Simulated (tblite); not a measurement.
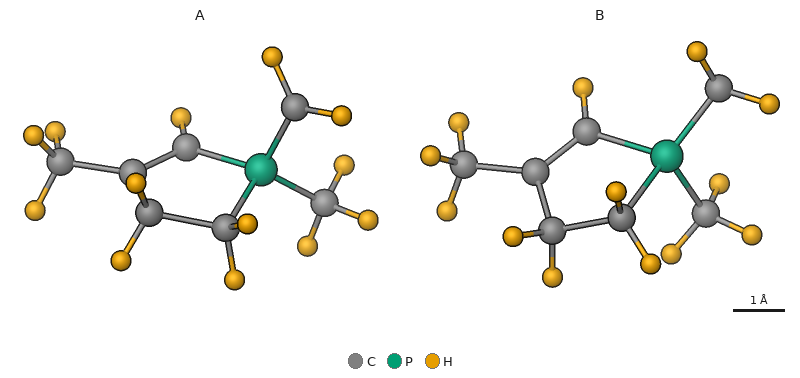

Two geometries of C7H13P, drawn at one scale. One is the start of a relaxation, the other its converged end. The picture is a ball-and-stick view, seen from a free direction.

All numbers below come from GFN2-xTB geometry optimisation, gas phase (tblite 0.8.0). 

### Which of the two is the end point?

Structure B is the relaxed one. The largest move after the best rigid fit is that of an H atom, 1.23 Å. By element the largest moves are H 1.23 Å, C 0.75 Å, P 0.43 Å. Among the contacts that change: C–P 1.779 → 1.902 Å, C–P 1.727 → 1.829 Å, C–P 1.713 → 1.799 Å, C–C 1.353 → 1.331 Å. Among the angles between lasting bonds that change: C–P–C 103.9° → 134.9°, C–P–C 114.7° → 101.9°, C–P–C 118.0° → 106.2°. Groups turn about C–P by about 45°, C–C by about 45°, C–C by about 25°. After 191 geometry steps the energy has fallen by 1.327 eV.

The GFN2-xTB geometry optimisation behind this (21 atoms in its input) took 1.6 s (wall time) on one thread of Arm Neoverse V1, with a peak memory of 0.18 GiB. The host was shared, so the time is rough.
